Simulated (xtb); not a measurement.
# Geometry relaxation, with input and output: C₃H₁₁NSn (part 1 of 3)

System: C₃H₁₁NSn (SnH2Me(NMe2)), SMILES [H][Sn]([H])([CH3])[N](C)C.
Method: GFN2-xTB (xtb 6.7.1).

The geometry comes from this level: GFN2-xTB.

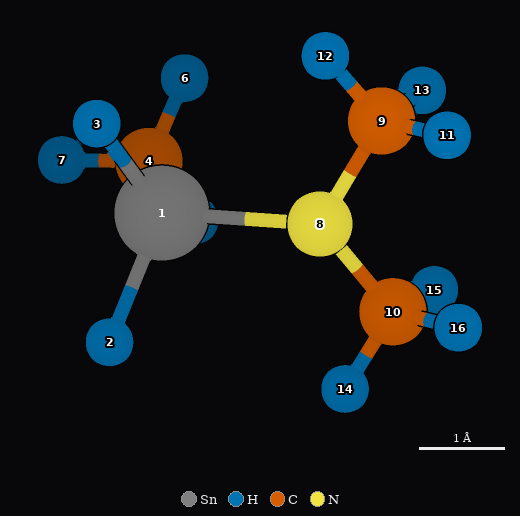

**Figure 1.** The starting structure (ball-and-stick view, seen at a tilt; atoms are numbered from 1 in the order of the input). Sticks mark near contacts.

### Input (mol.xyz)
```
16

Sn     0.94809000     0.82493000     0.66269000
H      0.97291000     0.78557000     2.33940000
H      2.53307000     0.78134000     0.11539000
C     -0.16189000     2.53974000    -0.11723000
H     -1.18728000     2.50520000     0.23611000
H     -0.15919000     2.51666000    -1.20212000
H      0.29531000     3.46270000     0.21707000
N      0.24828000    -1.03550000     0.17731000
C      0.35823000    -1.45820000    -1.19604000
C     -1.01096000    -1.44882000     0.74297000
H      0.30882000    -2.54843000    -1.23521000
H      1.31775000    -1.14531000    -1.60384000
H     -0.44409000    -1.06092000    -1.83131000
H     -1.07520000    -1.12486000     1.77998000
H     -1.87631000    -1.05489000     0.19410000
H     -1.06754000    -2.53920000     0.72073000
```

Machine: 1 thread of Intel Xeon @ 2.70GHz, 189 GiB of memory available, shared host.

Command:
```bash
xtb mol.xyz --opt vtight -c 0 | tee out.txt
```

### Output
```
* xtb version 6.7.1
   ID    Z sym.   atoms
    1   50 Sn     1
    2    1 H      2, 3, 5-7, 11-16
    3    6 C      4, 9, 10
    4    7 N      8

           -------------------------------------------------
          |                Calculation Setup                |
           -------------------------------------------------

          program call               : xtb mol.xyz --opt vtight -c 0
          coordinate file            : mol.xyz
          omp threads                :                     1

           -------------------------------------------------
          |                 G F N 2 - x T B                 |
           -------------------------------------------------

      * Hamiltonian:
        H0-scaling (s, p, d)           1.850000    2.230000    2.230000
        zeta-weighting                 0.500000
      * Dispersion:
        s8                             2.700000
        a1                             0.520000
        a2                             5.000000
        s9                             5.000000
      * Repulsion:
        kExp                           1.500000    1.000000
        rExp                           1.000000
      * Coulomb:
        alpha                          2.000000
        third order                    shell-resolved
        anisotropic                    true
        a3                             3.000000
        a5                             4.000000
        cn-shift                       1.200000
        cn-exp                         4.000000
        max-rad                        5.000000

          ...................................................
          :                      SETUP                      :
          :.................................................:
          :  # basis functions                  37          :
          :  # atomic orbitals                  36          :
          :  # shells                           22          :
          :  # electrons                        32          :
          :  max. iterations                   250          :
          :  Hamiltonian                  GFN2-xTB          :
          :  restarted?                      false          :
          :  GBSA solvation                  false          :
          :  PC potential                    false          :
          :  electronic temp.          300.0000000     K    :
          :  accuracy                    1.0000000          :
          :  -> integral cutoff          0.2500000E+02      :
          :  -> integral neglect         0.1000000E-07      :
          :  -> SCF convergence          0.1000000E-05 Eh   :
          :  -> wf. convergence          0.1000000E-03 e    :
          :  Broyden damping             0.4000000          :
          :  net charge                          0          :
          :  unpaired electrons                  0          :
          ...................................................

 iter      E             dE          RMSdq      gap      omega  full diag
   1    -16.8514235 -0.168514E+02  0.628E+00    3.37       0.0  T
   2    -16.7979327  0.534907E-01  0.127E+01    4.97       1.0  T
   3    -17.0797913 -0.281859E+00  0.869E+00    4.48       1.0  T
   4    -17.1797346 -0.999433E-01  0.128E+00    3.62       1.0  T
   5    -17.1902899 -0.105553E-01  0.744E-01    3.90       1.0  T
   6    -17.1900758  0.214030E-03  0.773E-01    3.85       1.0  T
   7    -17.1905513 -0.475463E-03  0.311E-01    3.89       1.0  T
   8    -17.1906236 -0.723067E-04  0.788E-02    3.88       1.0  T
   9    -17.1906310 -0.735541E-05  0.383E-02    3.87       1.0  T
  10    -17.1906323 -0.129372E-05  0.182E-02    3.87       1.4  T
  11    -17.1906327 -0.464498E-06  0.192E-03    3.87      13.1  T
  12    -17.1906327  0.934445E-09  0.146E-03    3.87      17.1  T
  13    -17.1906327 -0.353850E-08  0.735E-05    3.87     340.3  T
  14    -17.1906327  0.387246E-11  0.903E-05    3.87     276.8  T

   *** convergence criteria satisfied after 14 iterations ***

         #    Occupation            Energy/Eh            Energy/eV
      -------------------------------------------------------------
         1        2.0000           -0.7810434             -21.2533
       ...           ...                  ...                  ...
        10        2.0000           -0.4850853             -13.1998
        11        2.0000           -0.4662164             -12.6864
        12        2.0000           -0.4498898             -12.2421
        13        2.0000           -0.4389500             -11.9444
        14        2.0000           -0.4321265             -11.7588
        15        2.0000           -0.4240513             -11.5390
        16        2.0000           -0.3451166              -9.3911 (HOMO)
        17                         -0.2029960              -5.5238 (LUMO)
        18                         -0.1388058              -3.7771
        19                         -0.1127640              -3.0685
        20                         -0.1008734              -2.7449
        21                         -0.0265211              -0.7217
       ...                                ...                  ...
        36                          0.6942995              18.8929
      -------------------------------------------------------------
                  HL-Gap            0.1421206 Eh            3.8673 eV
             Fermi-level           -0.2740563 Eh           -7.4575 eV

 SCC (total)                   0 d,  0 h,  0 min,  0.009 sec
 SCC setup                      ...        0 min,  0.000 sec (  1.038%)
 Dispersion                     ...        0 min,  0.000 sec (  1.307%)
 classical contributions        ...        0 min,  0.000 sec (  0.258%)
 integral evaluation            ...        0 min,  0.001 sec ( 13.734%)
 iterations                     ...        0 min,  0.005 sec ( 52.981%)
 molecular gradient             ...        0 min,  0.003 sec ( 29.397%)
 printout                       ...        0 min,  0.000 sec (  1.194%)

         :::::::::::::::::::::::::::::::::::::::::::::::::::::
         ::                     SUMMARY                     ::
         :::::::::::::::::::::::::::::::::::::::::::::::::::::
         :: total energy             -17.000253775527 Eh    ::
         :: gradient norm              0.000623978044 Eh/a0 ::
         :: HOMO-LUMO gap              3.867297540820 eV    ::
         ::.................................................::
         :: SCC energy               -17.190590491515 Eh    ::
         :: -> isotropic ES            0.014530002862 Eh    ::
         :: -> anisotropic ES          0.002583590985 Eh    ::
         :: -> anisotropic XC          0.011732202664 Eh    ::
         :: -> dispersion             -0.009722581782 Eh    ::
         :: repulsion energy           0.190336715988 Eh    ::
         :: add. restraining           0.000000000000 Eh    ::
         :: total charge               0.000000000000 e     ::
         :::::::::::::::::::::::::::::::::::::::::::::::::::::

      -----------------------------------------------------------
     |                   =====================                   |
     |                        A N C O P T                        |
     |                   =====================                   |
     |               Approximate Normal Coordinate               |
     |                Rational Function Optimizer                |
      -----------------------------------------------------------
      -----------------------------------------------------------
     |                   =====================                   |
     |                        A N C O P T                        |
     |                   =====================                   |
     |               Approximate Normal Coordinate               |
     |                Rational Function Optimizer                |
      -----------------------------------------------------------

          ...................................................
          :                      SETUP                      :
          :.................................................:
          :   optimization level         verytight          :
          :   max. optcycles                   320          :
          :   ANC micro-cycles                  20          :
          :   degrees of freedom                42          :
          :.................................................:
          :   RF solver                   davidson          :
          :   write xtbopt.log                true          :
          :   linear?                        false          :
          :   energy convergence         0.1000000E-06 Eh   :
          :   grad. convergence          0.2000000E-03 Eh/α :
          :   maxmium RF displ.          1.0000000          :
          :   Hlow (freq-cutoff)         0.1000000E-01      :
          :   Hmax (freq-cutoff)         5.0000000          :
          :   S6 in model hess.         20.0000000          :
          ...................................................

generating ANC from exact Hessian ...
Using Lindh-Hessian (1995)
 Shifting diagonal of input Hessian by    9.6923027550623493E-003
 Lowest  eigenvalues of input Hessian
    0.000000    0.000000    0.000000    0.000000    0.000000    0.000000
    0.010000    0.010253    0.010929    0.011148    0.011714    0.012226
    0.012410    0.015102    0.016075    0.017082    0.018288    0.020175
 Highest eigenvalues
    1.099029    1.108416    1.116871    1.153112    1.271145    1.451353

........................................................................
.............................. CYCLE    1 ..............................
........................................................................

 iter      E             dE          RMSdq      gap      omega  full diag
   1    -17.1906327 -0.171906E+02  0.407E-05    3.87       0.0  T
   2    -17.1906327  0.632383E-12  0.133E-05    3.87    1874.1  T
   3    -17.1906327 -0.756728E-12  0.291E-05    3.87     859.6  T
     SCC iter.                  ...        0 min,  0.001 sec
     gradient                   ...        0 min,  0.003 sec
 * total energy  :   -17.0002538 Eh     change       -0.1592326E-10 Eh
   gradient norm :     0.0006240 Eh/α   predicted     0.0000000E+00 (-100.00%)
   displ. norm   :     0.0112491 α      lambda       -0.1492085E-05
   maximum displ.:     0.0070659 α      in ANC's #8, #13, #6, ...

........................................................................
.............................. CYCLE    2 ..............................
........................................................................

 iter      E             dE          RMSdq      gap      omega  full diag
   1    -17.1906053 -0.171906E+02  0.285E-02    3.87       0.0  T
   2    -17.1906056 -0.293834E-06  0.160E-02    3.86       1.6  T
   3    -17.1906051  0.471262E-06  0.151E-02    3.86       1.7  T
   4    -17.1906057 -0.628222E-06  0.230E-03    3.86      10.9  T
   5    -17.1906057 -0.478487E-08  0.131E-03    3.86      19.0  T
   6    -17.1906057 -0.124808E-08  0.623E-04    3.86      40.1  T
   7    -17.1906057 -0.621618E-10  0.369E-04    3.86      67.8  T
     SCC iter.                  ...        0 min,  0.003 sec
     gradient                   ...        0 min,  0.003 sec
 * total energy  :   -17.0002537 Eh     change        0.6330876E-07 Eh
   gradient norm :     0.0004849 Eh/α   predicted    -0.7456060E-06 (*******%)
   displ. norm   :     0.0077541 α      lambda       -0.1421310E-05
   maximum displ.:     0.0036803 α      in ANC's #7, #6, #12, ...

........................................................................
.............................. CYCLE    3 ..............................
........................................................................

 iter      E             dE          RMSdq      gap      omega  full diag
   1    -17.1906338 -0.171906E+02  0.225E-02    3.86       0.0  T
   2    -17.1906339 -0.144387E-06  0.139E-02    3.86       1.8  T
   3    -17.1906336  0.323798E-06  0.107E-02    3.86       2.3  T
   4    -17.1906340 -0.388645E-06  0.156E-03    3.87      16.1  T
   5    -17.1906340 -0.574257E-08  0.651E-04    3.86      38.4  T
   6    -17.1906340 -0.384716E-09  0.412E-04    3.87      60.6  T
     SCC iter.                  ...        0 min,  0.002 sec
     gradient                   ...        0 min,  0.003 sec
 * total energy  :   -17.0002546 Eh     change       -0.8858435E-06 Eh
   gradient norm :     0.0002334 Eh/α   predicted    -0.7121193E-06 ( -19.61%)
   displ. norm   :     0.0052948 α      lambda       -0.3049938E-06
   maximum displ.:     0.0032634 α      in ANC's #6, #12, #11, ...

........................................................................
.............................. CYCLE    4 ..............................
........................................................................

 iter      E             dE          RMSdq      gap      omega  full diag
   1    -17.1906459 -0.171906E+02  0.121E-02    3.87       0.0  T
   2    -17.1906459 -0.156937E-07  0.675E-03    3.87       3.7  T
   3    -17.1906458  0.408613E-07  0.511E-03    3.87       4.9  T
   4    -17.1906459 -0.460426E-07  0.162E-03    3.87      15.5  T
   5    -17.1906459 -0.163803E-08  0.119E-03    3.87      21.0  T
   6    -17.1906459 -0.265615E-09  0.603E-04    3.87      41.5  T
   7    -17.1906459 -0.382240E-09  0.154E-04    3.87     161.9  T
     SCC iter.                  ...        0 min,  0.003 sec
     gradient                   ...        0 min,  0.003 sec
 * total energy  :   -17.0002547 Eh     change       -0.8250925E-07 Eh
   gradient norm :     0.0001505 Eh/α   predicted    -0.1530152E-06 (  85.45%)
   displ. norm   :     0.0042742 α      lambda       -0.2439883E-06
   maximum displ.:     0.0019853 α      in ANC's #12, #8, #4, ...

   *** GEOMETRY OPTIMIZATION CONVERGED AFTER 4 ITERATIONS ***

------------------------------------------------------------------------
 total energy gain   :        -0.0000009 Eh       -0.0006 kcal/mol
 total RMSD          :         0.0029671 a0        0.0016 Å
 total power (kW/mol):        -0.0005941 (step)   -0.0838 (real)
------------------------------------------------------------------------

 ANCopt (total)                0 d,  0 h,  0 min,  0.028 sec
 optimizer setup                ...        0 min,  0.000 sec (  0.233%)
 model hessian                  ...        0 min,  0.002 sec (  8.089%)
 ANC generation                 ...        0 min,  0.000 sec (  1.007%)
 coordinate transformation      ...        0 min,  0.000 sec (  0.126%)
 single point calculation       ...        0 min,  0.025 sec ( 86.409%)
 optimization log               ...        0 min,  0.000 sec (  0.943%)
 hessian update                 ...        0 min,  0.000 sec (  0.108%)
 rational function              ...        0 min,  0.000 sec (  1.617%)

================
 final structure:
================
16
 xtb: 6.7.1
Sn           0.94835360277523        0.82535118900671        0.66362732980299
H            0.97294669427735        0.78478630695204        2.34036301052196
H            2.53334915844951        0.78112659289159        0.11599401910408
C           -0.16154701371510        2.53985033109488       -0.11738726030818
H           -1.18645430979634        2.50511778913732        0.23716765247436
H           -0.16026653946163        2.51576346863283       -1.20216972670879
H            0.29602176911338        3.46261960461541        0.21576443109727
N            0.24781034206171       -1.03416757334479        0.17660453273431
C            0.35798460662317       -1.45786838987882       -1.19613859716935
C           -1.01071512839388       -1.44838873122405        0.74283639738535
H            0.31077418165727       -2.54843080023095       -1.23409803632810
H            1.31612369841179       -1.14310373718425       -1.60512830976569
H           -0.44623308178258       -1.06365282036927       -1.83153230222711
H           -1.07484748974450       -1.12459331555544        1.77986864985803
H           -1.87682108550005       -1.05542685845898        0.19390998851187
H           -1.06647940497534       -2.53897305608424        0.72031822101701

 Bond Distances (Angstroems)
```

Run time: the xtb run behind this (16 atoms in its input) took 0.08 s of wall time on one thread of Intel Xeon at 2.7 GHz. The machine was shared with other jobs, which can slow a run.
